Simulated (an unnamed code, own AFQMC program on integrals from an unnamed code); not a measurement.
# The oxygen atom (triplet): quantum Monte Carlo beside coupled cluster, def2-SVP, part 2 of 2

unnamed code, Gaussian basis, and an in-house AFQMC program on its integrals; all values are calculated; def2-SVP, frozen cores. The steps go on from the part before.

**14. Phaseless AFQMC, CISD trial on UHF**

It reads the integrals that the CCSD(T) run on this determinant wrote.

Run with:

```sh
$ afqmc ham --method phaseless --trial cisd --walkers 4000 --populations 20 --least-time 60 --time-step 0.005 --steps-per-block 50 --equilibration-blocks 28 --max-blocks 4000 --target-error 9e-05 --factor-cut 1e-05 --start spin_pure --seed 8507 --release-times 0.24,0.5,1,1.5 --release-step 0.02 --release-every 3 --taylor-order 6
```

The program printed:

```text
orbitals 13  electrons 4 2  factors 69 of 70
reference energy -74.72010092 Eh
CCSD correlation -0.11653660 Eh in 8 cycles, weight of the determinant in the CISD state 0.9705
energy of the start -74.836603 Eh
 block  time / (1/Eh)  mean weight  energy / Eh
     1     0.250  1.0000  -74.836578
     2     0.500  1.0000  -74.837084
     3     0.750  0.9999  -74.837343
     4     1.000  1.0001  -74.837635
     5     1.250  1.0000  -74.837749
     6     1.500  1.0001  -74.837954
     7     1.750  1.0002  -74.837788
     8     2.000  1.0002  -74.837678
     9     2.250  1.0002  -74.837712
    10     2.500  0.9999  -74.837674
    11     2.750  1.0001  -74.837624
    12     3.000  1.0004  -74.837650
    13     3.250  1.0001  -74.837703
    14     3.500  1.0000  -74.837558
    15     3.750  1.0001  -74.837518
    16     4.000  0.9999  -74.837468
    17     4.250  0.9999  -74.837686
    18     4.500  1.0001  -74.837720
    19     4.750  1.0003  -74.837560
    20     5.000  0.9998  -74.834282
    21     5.250  0.9999  -74.837571
    22     5.500  1.0001  -74.837606
    23     5.750  1.0003  -74.837684
    24     6.000  0.9996  -74.837587
    25     6.250  1.0002  -74.837654
    26     6.500  1.0001  -74.837344
    27     6.750  0.9999  -74.837517
    28     7.000  1.0000  -74.837500
    29     7.250  1.0001  -74.837553
    30     7.500  0.9999  -74.837568
    31     7.750  0.9998  -74.837553
    32     8.000  1.0002  -74.837594
    33     8.250  1.0001  -74.837565
    34     8.500  1.0000  -74.837439
    35     8.750  0.9997  -74.837545
    36     9.000  1.0000  -74.837585
    37     9.250  1.0000  -74.837399
    38     9.500  0.9999  -74.837601
    39     9.750  1.0002  -74.837542
    40    10.000  1.0001  -74.837445
    41    10.250  1.0002  -74.837631
    42    10.500  0.9999  -74.837595
    43    10.750  0.9995  -74.837601
    44    11.000  1.0002  -74.837660
    45    11.250  0.9999  -74.837671
    46    11.500  0.9998  -74.837624
    47    11.750  1.0006  -74.837706
    48    12.000  1.0001  -74.837553
    49    12.250  1.0002  -74.837544
    50    12.500  1.0002  -74.837522
    51    12.750  1.0000  -74.837668
    52    13.000  1.0001  -74.837621
    53    13.250  0.9999  -74.836560
    54    13.500  1.0002  -74.837560
    55    13.750  0.9997  -74.837545
    56    14.000  1.0003  -74.837802
    57    14.250  1.0000  -74.837587
    58    14.500  1.0003  -74.837901
    59    14.750  0.9998  -74.837555
    60    15.000  0.9997  -74.837726
    61    15.250  1.0004  -74.837589
    62    15.500  0.9998  -74.837669
    63    15.750  0.9999  -74.837768
    64    16.000  0.9998  -74.837689
    65    16.250  1.0002  -74.837437
    66    16.500  0.9998  -74.837446
    67    16.750  0.9999  -74.837614
    68    17.000  0.9998  -74.837567
    69    17.250  0.9995  -74.838323
    70    17.500  1.0000  -74.837629
    71    17.750  1.0003  -74.837537
    72    18.000  1.0002  -74.837475
    73    18.250  0.9999  -74.837436
    74    18.500  1.0000  -74.837439
    75    18.750  0.9998  -74.837634
    76    19.000  0.9998  -74.837507
    77    19.250  0.9999  -74.837661
    78    19.500  0.9999  -74.837520
error from the spread of 20 populations
released: time / (1/Eh)  energy / Eh  error  mean overlap
  0.24  -74.837623  0.000025  0.9984
  0.50  -74.837639  0.000018  0.9994
  1.00  -74.837656  0.000015  0.9989
  1.50  -74.837689  0.000015  0.9967
energy -74.837579 +/- 0.000037 Eh
```

Hardware: 1 × NVIDIA H100 80GB HBM3 with 1 thread of AMD EPYC 7R13 (Zen 3), shared host.

Energy -2036.4343 ± 0.0010 eV. Caveats: constraint bias not in the error.

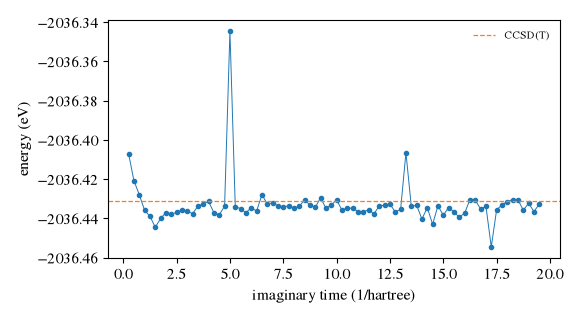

Block energies along the walk.

**15. Phaseless AFQMC, single-determinant trial on UHF**

It reads the integrals that the CCSD(T) run on this determinant wrote.

Run with:

```sh
$ afqmc ham --method phaseless --trial hf --walkers 4000 --populations 20 --least-time 40 --time-step 0.005 --steps-per-block 20 --equilibration-blocks 112 --max-blocks 4000 --target-error 0.00045 --factor-cut 1e-05 --start spin_pure --seed 1943 --taylor-order 6
```

The program printed:

```text
orbitals 13  electrons 4 2  factors 69 of 70
reference energy -74.72010092 Eh
CCSD correlation -0.11653660 Eh in 8 cycles, weight of the determinant in the CISD state 0.9705
energy of the start -74.720247 Eh
 block  time / (1/Eh)  mean weight  energy / Eh
     1     0.100  1.0007  -74.760169
     2     0.200  1.0009  -74.785166
     3     0.300  1.0010  -74.801363
     4     0.400  1.0008  -74.812701
     5     0.500  1.0007  -74.821098
     6     0.600  1.0006  -74.826452
     7     0.700  1.0006  -74.829949
     8     0.800  1.0001  -74.831263
     9     0.900  1.0005  -74.831938
    10     1.000  1.0004  -74.833570
    15     1.500  1.0001  -74.834011
    22     2.200  1.0002  -74.839520
    29     2.900  1.0000  -74.835720
    36     3.600  0.9998  -74.836141
    43     4.300  0.9996  -74.840893
    50     5.000  1.0002  -74.833679
    57     5.700  0.9999  -74.837334
    64     6.400  1.0003  -74.837008
    71     7.100  0.9996  -74.834653
    78     7.800  1.0001  -74.837113
    85     8.500  1.0003  -74.840007
    92     9.200  1.0003  -74.840776
    99     9.900  0.9997  -74.835793
   106    10.600  1.0000  -74.834415
   113    11.300  0.9999  -74.838512
   120    12.000  0.9998  -74.836846
   127    12.700  1.0001  -74.835854
   134    13.400  0.9998  -74.837327
   141    14.100  0.9999  -74.833844
   148    14.800  0.9998  -74.832348
   155    15.500  0.9997  -74.835826
   162    16.200  1.0004  -74.835461
   169    16.900  0.9998  -74.834308
   176    17.600  1.0000  -74.838619
   183    18.300  1.0000  -74.836134
   190    19.000  1.0000  -74.834678
   197    19.700  1.0000  -74.835443
   204    20.400  1.0003  -74.836415
   211    21.100  1.0002  -74.837542
   218    21.800  1.0002  -74.835949
   225    22.500  0.9998  -74.835462
   232    23.200  1.0003  -74.835728
   239    23.900  0.9997  -74.835966
   246    24.600  0.9998  -74.834960
   253    25.300  0.9999  -74.835628
   260    26.000  1.0003  -74.836581
   267    26.700  0.9997  -74.830568
   274    27.400  0.9998  -74.833248
   281    28.100  1.0001  -74.831413
   288    28.800  0.9999  -74.835716
error from the spread of 20 populations
energy -74.835522 +/- 0.000448 Eh
```

Energy -2036.3783 ± 0.0122 eV. Caveats: constraint bias not in the error.

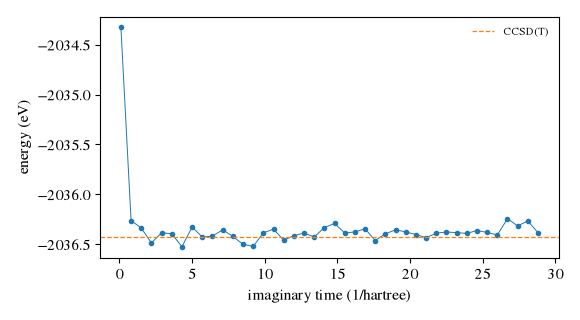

Block energies along the walk.

**16. Free-projection AFQMC, CISD trial on UHF**

It reads the integrals that the CCSD(T) run on this determinant wrote.

Run with:

```sh
$ afqmc ham --method free --trial cisd --walkers 4000 --time-step 0.03 --max-blocks 4000 --target-error 0.00018 --factor-cut 1e-05 --seed 6005 --times 0,0.3,0.6,1.2,1.8,2.4,3.6,4.8,6 --taylor-order 8
```

The program printed:

```text
orbitals 13  electrons 4 2  factors 69 of 70
reference energy -74.72010092 Eh
CCSD correlation -0.11653660 Eh in 8 cycles, weight of the determinant in the CISD state 0.9705
repeat  energy at the last time / Eh  error
    10  -74.837691  0.000030
    20  -74.837711  0.000028
    30  -74.837735  0.000041
time / (1/Eh)  energy / Eh  error  mean overlap
  0.00  -74.836640  0.000004  1.0304
  0.30  -74.837489  0.000008  1.0298
  0.60  -74.837625  0.000008  1.0298
  1.20  -74.837667  0.000009  1.0291
  1.80  -74.837677  0.000009  1.0298
  2.40  -74.837662  0.000013  1.0312
  3.60  -74.837699  0.000017  1.0255
  4.80  -74.837665  0.000015  1.0220
  6.00  -74.837732  0.000040  1.0144
energy -74.837732 +/- 0.000040 Eh
```

Energy -2036.4384 ± 0.0011 eV. The run doesn't count as converged. Caveats: remainder of the start not in the error; phase noise grows fast.

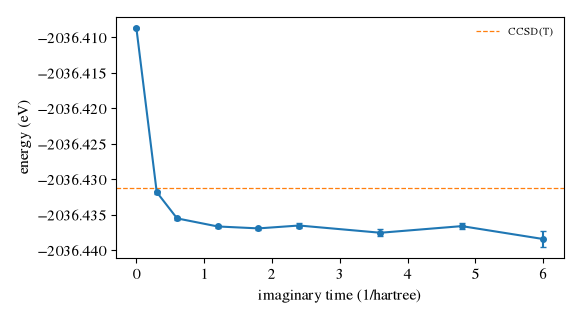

Energy against projection time, with error bars.

**17. All levels side by side**

The full CI on restricted orbitals is not used as the yardstick for these unrestricted rows.

On the UHF determinant, counted from CCSDTQ (a yardstick, not exact):

| level | energy (eV) | from CCSDTQ (meV) | statistical error (meV) |
| --- | --- | --- | --- |
| HF | -2033.2375 | +3199.1 |  |
| MP2 | -2035.9941 | +442.5 |  |
| CCSD | -2036.4086 | +28.0 |  |
| CCSD(T) | -2036.4313 | +5.3 |  |
| CCSDT(Q) | -2036.4364 | +0.2 |  |
| CCSDTQ | -2036.4366 | 0.0 |  |
| Phaseless AFQMC, CISD trial, step 0.005, 4000 walkers | -2036.4343 | +2.3 | 1.0 |
| Phaseless AFQMC, single-determinant trial, step 0.005, 4000 walkers | -2036.3783 | +58.3 | 12.2 |

The functionals' totals stand on their own zeros and serve differences with other points: PBE -2038.532 eV; r2SCAN -2039.863 eV; PBE0 -2038.810 eV; B3LYP -2040.875 eV; wB97M-V -2040.315 eV; B2PLYP -2039.341 eV.

**18. Results**

What follows sums up all 2 parts.

| quantity | value |
| --- | --- |
| CCSD(T) on UHF from CCSDTQ | +5.3 meV |
| Phaseless AFQMC, CISD trial on UHF from CCSDTQ | +2.3 ± 1.0 meV |
| Phaseless AFQMC, single-determinant trial on UHF from CCSDTQ | +58.3 ± 12.2 meV |

What this shows: On UHF the phaseless walk with the CISD trial lies +2.3 meV from CCSDTQ, within three error bars. A single-determinant trial moves the result by +56.0 meV. Error bars are statistical and leave out the constraint, the time step and what remains of the start.
